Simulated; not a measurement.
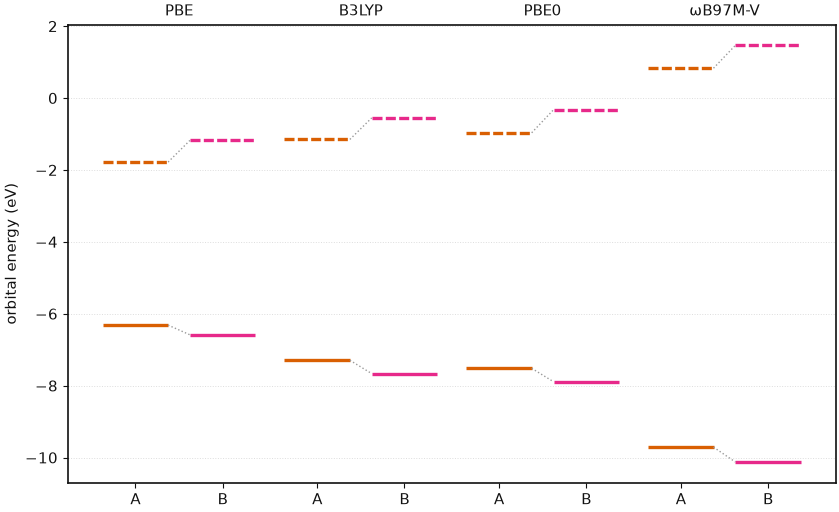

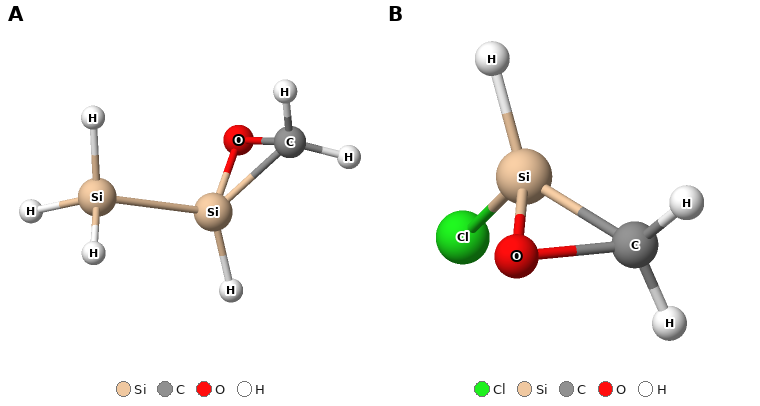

One change: A, CH₆OSi₂ (SMILES [SiH3][Si@@H]1CO1), becomes B, CH₃ClOSi (SMILES Cl[Si@@H]1CO1). SiH₃ on Si is replaced by Cl. HOMO (solid) and LUMO (dashed) computed in def2-TZVPP at PBE0-D4/def2-TZVP geometries, both minima by their frequencies, gas phase. Empty levels above zero depend strongly on the basis.

> What does the change do to HOMO and LUMO?

PBE: the HOMO falls by 0.27 eV, the LUMO rises by 0.60 eV, and the separation goes from 4.53 to 5.41 eV. B3LYP: the HOMO falls by 0.37 eV, the LUMO rises by 0.60 eV, and the separation goes from 6.14 to 7.11 eV. PBE0: the HOMO falls by 0.37 eV, the LUMO rises by 0.64 eV, and the separation goes from 6.55 to 7.57 eV. ωB97M-V: the HOMO falls by 0.41 eV, the LUMO rises by 0.64 eV, and the separation goes from 10.54 to 11.59 eV.

> Do the functionals agree on the effect?

They agree on the direction for both levels; the HOMO shift lies between −0.41 and −0.27 eV and the LUMO shift between 0.60 and 0.64 eV, while the separations themselves differ by up to 6.2 eV between functionals.
